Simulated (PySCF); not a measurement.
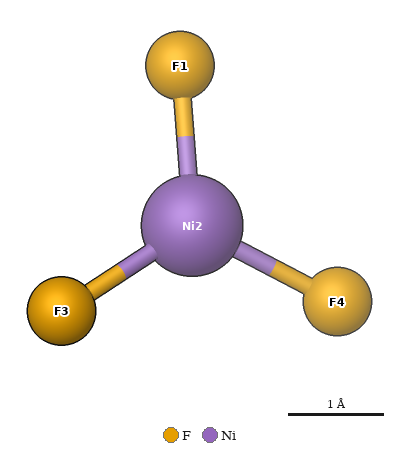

This is the input geometry for a relaxation of NiF$_{3}$ (multiplicity 4). Style: ball-and-stick. Shown at a tilt.

The start comes from GFN2-xTB. Its atoms were then displaced at random by about 0.01 Å.

Method: PBE0-D3(BJ)/def2-SVP geometry optimisation, gas phase (PySCF 2.14.0, density-fitted response routines).

```xyz
4

F    -0.4766    1.6306   -0.0003
Ni    0.0017   -0.0045   -0.0076
F    -1.2075   -1.2547   -0.0120
F     1.7203   -0.3968   -0.0131
```

**Where does the relaxation end?**

The largest move after the best rigid fit is that of F4, 0.094 Å. By element the largest moves are F 0.094 Å, Ni 0.041 Å. Near-neighbour distances that change, for instance: Ni2–F4 1.763 → 1.726 Å, Ni2–F3 1.739 → 1.726 Å, F1–Ni2 1.704 → 1.711 Å. Among the angles between lasting bonds that change: F3–Ni2–F4 121.2° → 113.6°, F1–Ni2–F3 119.7° → 123.5°, F1–Ni2–F4 119.2° → 122.9°. Over 4 geometry steps the energy falls by 0.038 eV.

The structure at the end:

```xyz
4

F    -0.4846    1.6786    0.0002
Ni   -0.0057    0.0359   -0.0082
F    -1.1200   -1.2822   -0.0120
F     1.6483   -0.4576   -0.0130
```

The end point in the same view:

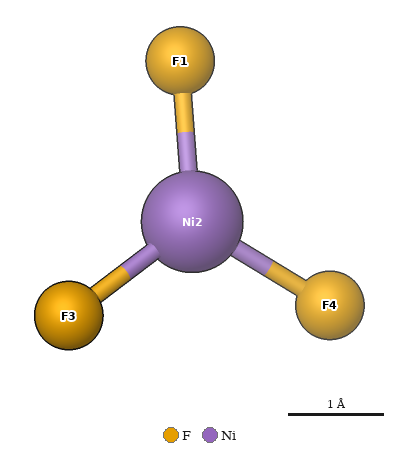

Run time: the PBE0-D3(BJ)/def2-SVP geometry optimisation behind this (4 atoms in its input) took 58 s of wall time on one thread of Intel Xeon Platinum 8488C, with a peak memory of 0.34 GiB. The host was shared with other jobs, which can slow a run.
